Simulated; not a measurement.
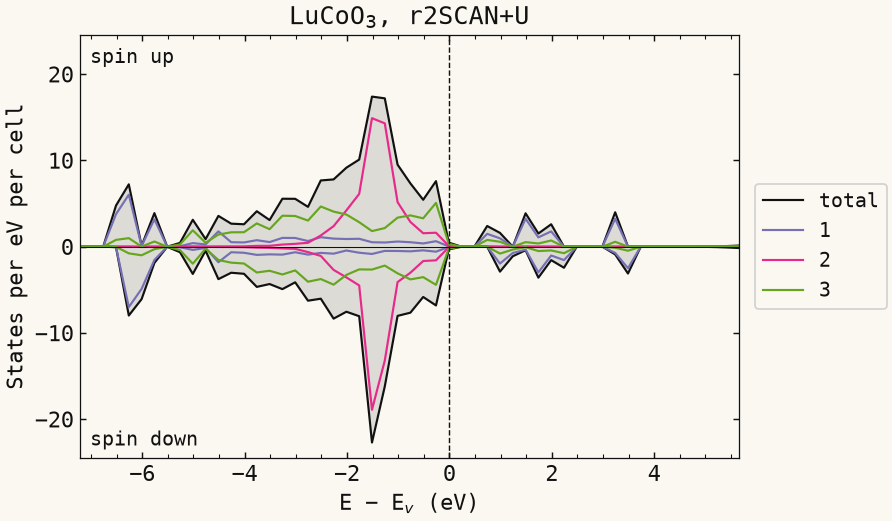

Density of states. Energies are counted from the top of the valence band. The partial curves are projected on Löwdin-orthogonalised atomic shells. Spin-down states are drawn negative.

Calculation on LuCoO3, space group P1 (No. 1), 10 atoms in the cell.

DFT with r2SCAN, PAW plane waves, U = 2.57 eV, J = 0.55 eV on Co d, spin-polarised, 4×4×4 k mesh, cold smearing of 0.094 eV.

Q: The numbered curves are projections. Which is which? The candidates: Co 3d, Lu 4f, O 2p.

A: 1 is Co 3d; 2 is Lu 4f; 3 is O 2p.

Q: Metal or insulator, going by the density of states?

A: There is a gap; over the k points computed it is 0.65 eV.

Gaps of Fe, Co and Ni magnets come out somewhat low on these PAW datasets. The structure was built from a prototype or by substitution, so it need not be a known phase. Spin-orbit coupling is left out, which matters for Lu.

Cost: the run behind this (10 atoms in its input) took 2.5 min (wall time) on 2 threads (processor not recorded). The program was a development build.
